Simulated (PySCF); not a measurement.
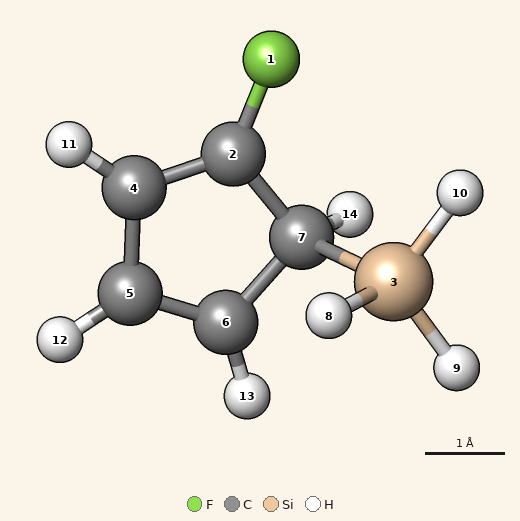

Fig. 1: The starting structure (ball-and-stick view, seen at a tilt; atoms are numbered from 1 in the order of the input).

## Geometry relaxation of C$_{5}$H$_{7}$FSi

C$_{5}$H$_{7}$FSi, computed with B3LYP-D3(BJ)/def2-SVP geometry optimisation from the GFN2-xTB point and Hessian, gas phase (PySCF 2.14.0).

Input
```
{"job": {"xc": "B3LYP", "basis": "def2-SVP", "kind": "refine"}, "charge": 0, "multiplicity": 1}
F      1.234030     1.706007    -1.281309
C      0.205890     1.065200    -0.694862
Si     1.527362    -1.085609     0.434349
C     -0.807505     1.621738    -0.007957
C     -1.668139     0.552763     0.419978
C     -1.172928    -0.627154    -0.002333
C      0.115289    -0.404423    -0.692547
H      1.372395    -0.494839     1.760551
H      1.371058    -2.540134     0.473286
H      2.803879    -0.720494    -0.176370
H     -0.969976     2.666288     0.178570
H     -2.572315     0.705233     0.981204
H     -1.601770    -1.600760     0.145544
H      0.212580    -0.870358    -1.670117
```

The first line tells a small driver script what to run in PySCF; the rest is the geometry in Å.

Launched with:
```bash
OMP_NUM_THREADS=1 python <driver script> task.json out
```

Log
```
step      E/eV     max force
  0    -15885.09414   1.1740
  1    -15885.16973   0.3913
  2    -15885.17867   0.1015
  3    -15885.17986   0.0706
  4    -15885.18055   0.0245
  5    -15885.18062   0.0044
```

Trajectory as extended XYZ (Å, eV, eV/Å), 6 frames, from step=0 to step=5
```
14
Properties=species:S:1:pos:R:3:forces:R:3 step=0 energy=-15885.09414
F     1.2340    1.7060   -1.2813   -0.2890  -0.1890   0.1750
C     0.2059    1.0652   -0.6949    0.8960   0.5150  -0.5570
Si    1.5274   -1.0856    0.4343   -0.6020   0.1710  -0.5010
C    -0.8075    1.6217   -0.0080   -0.0350   0.3680  -0.0120
C    -1.6681    0.5528    0.4200   -0.2300   0.0630   0.0960
C    -1.1729   -0.6272   -0.0023   -0.1010  -0.5540   0.0440
C     0.1153   -0.4044   -0.6925    0.3950   0.0520   0.2960
H     1.3724   -0.4948    1.7606   -0.0040   0.1960   0.4610
H     1.3711   -2.5401    0.4733    0.0530  -0.5280   0.0880
H     2.8039   -0.7205   -0.1764    0.5330   0.0750  -0.1450
H    -0.9700    2.6663    0.1786    0.0200   0.5940   0.0830
H    -2.5723    0.7052    0.9812   -0.4940   0.0110   0.3250
H    -1.6018   -1.6008    0.1455   -0.2600  -0.5330   0.1180
H     0.2126   -0.8704   -1.6701    0.1190  -0.2420  -0.4700
14
Properties=species:S:1:pos:R:3:forces:R:3 step=1 energy=-15885.16973
F     1.2296    1.7359   -1.2542   -0.0820  -0.0570   0.0560
C     0.2045    1.0929   -0.6851    0.3040   0.1650  -0.1830
Si    1.5328   -1.1045    0.4173   -0.1630   0.0990  -0.1350
C    -0.8338    1.6421   -0.0180    0.0140   0.1820  -0.0120
C    -1.6933    0.5543    0.4080   -0.1260   0.0230   0.0700
C    -1.1766   -0.6304    0.0030   -0.0340  -0.2330   0.0130
C     0.1269   -0.3881   -0.6808    0.1690  -0.0310   0.0440
H     1.4398   -0.4800    1.7537    0.0020   0.0640   0.1510
H     1.3619   -2.5723    0.5128   -0.0170  -0.1790   0.0200
H     2.8449   -0.8078   -0.2025    0.1600   0.0270  -0.0600
H    -0.9995    2.6971    0.1637    0.0050   0.2190   0.0240
H    -2.6137    0.6936    0.9657   -0.1770  -0.0010   0.1120
H    -1.5982   -1.6161    0.1607   -0.0960  -0.2000   0.0490
H     0.2244   -0.8433   -1.6761    0.0400  -0.0770  -0.1490
14
Properties=species:S:1:pos:R:3:forces:R:3 step=2 energy=-15885.17867
F     1.2312    1.7614   -1.2232   -0.0110  -0.0110   0.0070
C     0.2044    1.1097   -0.6743    0.0050   0.0270  -0.0190
Si    1.5374   -1.1051    0.4129    0.0500  -0.0370   0.0110
C    -0.8491    1.6492   -0.0156    0.0270   0.0200  -0.0190
C    -1.7069    0.5447    0.4001   -0.0180  -0.0080   0.0150
C    -1.1739   -0.6386   -0.0038   -0.0160  -0.0170   0.0080
C     0.1388   -0.3775   -0.6803    0.0120   0.0120   0.0070
H     1.5105   -0.4257    1.7402   -0.0020  -0.0400  -0.0710
H     1.2980   -2.5724    0.5713    0.0400   0.0750  -0.0060
H     2.8619   -0.8940   -0.2503   -0.0830  -0.0130   0.0570
H    -1.0194    2.7081    0.1698    0.0020   0.0240   0.0040
H    -2.6385    0.6690    0.9536   -0.0060   0.0020   0.0080
H    -1.5892   -1.6332    0.1523   -0.0090  -0.0190   0.0050
H     0.2447   -0.8223   -1.6848    0.0090  -0.0160  -0.0060
14
Properties=species:S:1:pos:R:3:forces:R:3 step=3 energy=-15885.17986
F     1.2324    1.7385   -1.2480    0.0230   0.0260  -0.0240
C     0.2047    1.1012   -0.6879   -0.0460  -0.0430   0.0320
Si    1.5350   -1.1060    0.4115   -0.0300  -0.0070   0.0000
C    -0.8405    1.6548   -0.0270   -0.0090  -0.0240   0.0090
C    -1.7033    0.5571    0.4064    0.0120  -0.0120  -0.0080
C    -1.1812   -0.6353    0.0101   -0.0010   0.0370  -0.0010
C     0.1303   -0.3872   -0.6783   -0.0280   0.0150  -0.0070
H     1.4514   -0.4980    1.7630   -0.0100   0.0300   0.0420
H     1.3658   -2.5822    0.4985   -0.0100  -0.0450   0.0020
H     2.8580   -0.8091   -0.1988    0.0550   0.0160  -0.0400
H    -1.0003    2.7188    0.1498    0.0000  -0.0470  -0.0050
H    -2.6305    0.6916    0.9671    0.0290   0.0040  -0.0140
H    -1.6020   -1.6272    0.1812    0.0170   0.0430  -0.0090
H     0.2300   -0.8437   -1.6795   -0.0020   0.0060   0.0230
14
Properties=species:S:1:pos:R:3:forces:R:3 step=4 energy=-15885.18055
F     1.2303    1.7422   -1.2495    0.0000  -0.0030  -0.0020
C     0.2049    1.1007   -0.6875    0.0070   0.0010  -0.0040
Si    1.5327   -1.1048    0.4132   -0.0130   0.0060  -0.0110
C    -0.8384    1.6512   -0.0220   -0.0090   0.0010   0.0040
C    -1.7007    0.5539    0.4076    0.0000   0.0070   0.0000
C    -1.1800   -0.6358    0.0048    0.0010  -0.0020   0.0000
C     0.1305   -0.3864   -0.6820    0.0010  -0.0070  -0.0010
H     1.4503   -0.4791    1.7582    0.0010   0.0110   0.0200
H     1.3564   -2.5805    0.5146   -0.0060  -0.0180   0.0020
H     2.8565   -0.8190   -0.2064    0.0210   0.0060  -0.0110
H    -0.9988    2.7130    0.1594    0.0000   0.0010  -0.0010
H    -2.6259    0.6879    0.9697   -0.0030   0.0010   0.0030
H    -1.6014   -1.6270    0.1698    0.0000  -0.0020   0.0030
H     0.2335   -0.8429   -1.6818   -0.0010  -0.0010  -0.0030
14
Properties=species:S:1:pos:R:3:forces:R:3 step=5 energy=-15885.18062
F     1.2307    1.7432   -1.2474   -0.0020  -0.0010  -0.0010
C     0.2049    1.1012   -0.6866    0.0030   0.0010  -0.0030
Si    1.5331   -1.1046    0.4129   -0.0020   0.0010   0.0000
C    -0.8393    1.6510   -0.0215    0.0010   0.0020  -0.0010
C    -1.7014    0.5532    0.4069    0.0000   0.0000   0.0010
C    -1.1798   -0.6361    0.0039    0.0000  -0.0030   0.0020
C     0.1309   -0.3860   -0.6822    0.0010   0.0010   0.0020
H     1.4553   -0.4743    1.7575    0.0000   0.0010   0.0000
H     1.3511   -2.5803    0.5188    0.0010  -0.0010   0.0010
H     2.8578   -0.8238   -0.2097    0.0020  -0.0010  -0.0030
H    -1.0001    2.7126    0.1606    0.0000   0.0030  -0.0010
H    -2.6270    0.6865    0.9687   -0.0010   0.0010   0.0020
H    -1.6006   -1.6276    0.1686   -0.0010  -0.0020   0.0020
H     0.2343   -0.8415   -1.6825   -0.0010  -0.0020  -0.0010
```

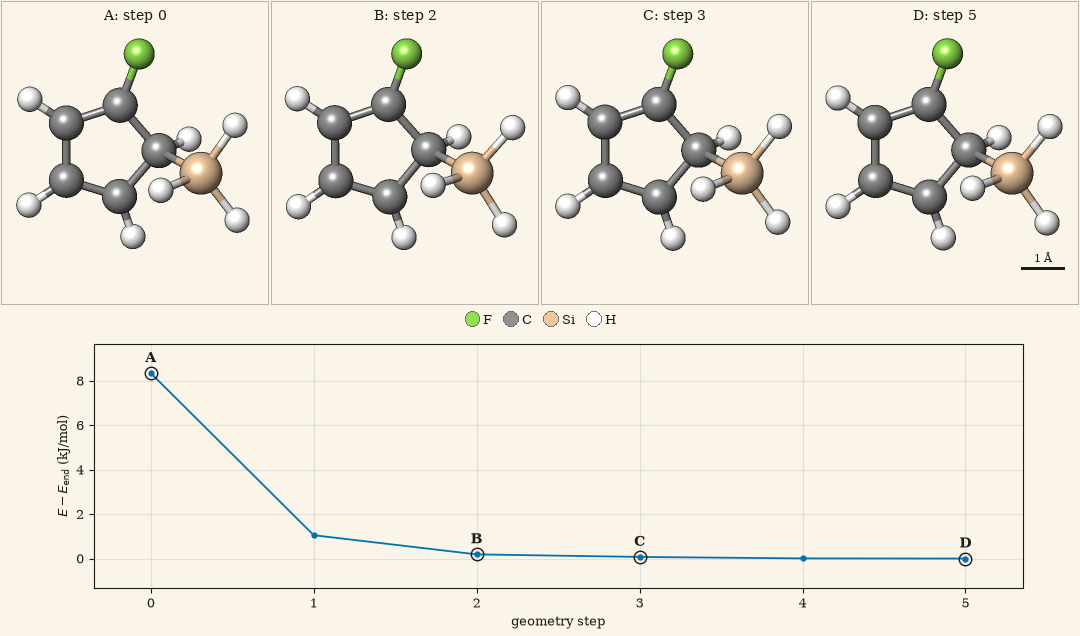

Fig. 2: Frames of the relaxation (ball-and-stick view, seen at a tilt) above the curves, on which the letters mark them (steps are counted from 0).

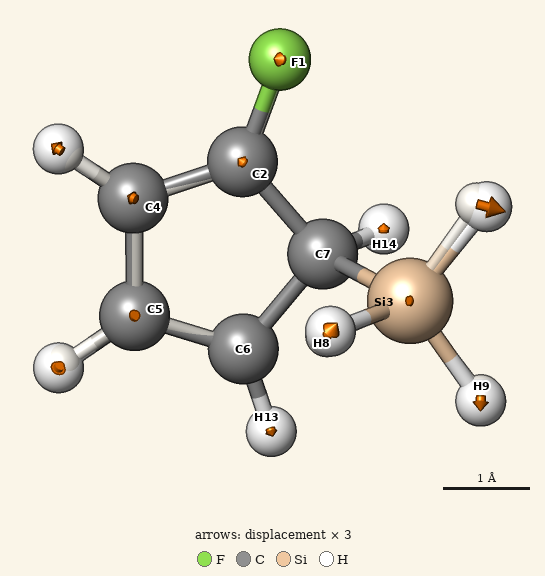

Fig. 3: Start (faint) and end (solid) with the displacements as orange arrows, magnified 3 times (ball-and-stick view, seen at a tilt). The two geometries are laid on each other by the best rigid fit. The energy falls by 8.34 kJ/mol in 5 geometry steps. Largest force component: 0.9 eV/Å at the start, 0.003 eV/Å at the end. The atom that moves furthest after the best rigid fit is H10 (0.12 Å). Largest moves by element: H 0.12 Å, F 0.05 Å, C 0.05 Å, Si 0.03 Å. Among the contacts that change: Si3–H10 1.461 → 1.490 Å, C4–C5 1.437 → 1.460 Å, C6–C7 1.478 → 1.500 Å, C2–C7 1.472 → 1.489 Å. Among the angles that change: C7–Si3–H9 106.7° → 108.8°, C7–Si3–H10 107.9° → 109.9°. (Atoms are counted from 1 in the order of the input.)

Results in brief

| quantity | value |
| --- | --- |
| outcome | converged |
| total energy | −583.769625 hartree |
| hardware | 1 CPU thread, shared host |
| wall time | 70 s |
| peak memory | 0.63 GiB |

Hardware used: one thread of Arm Neoverse V1. The machine was shared with other jobs.
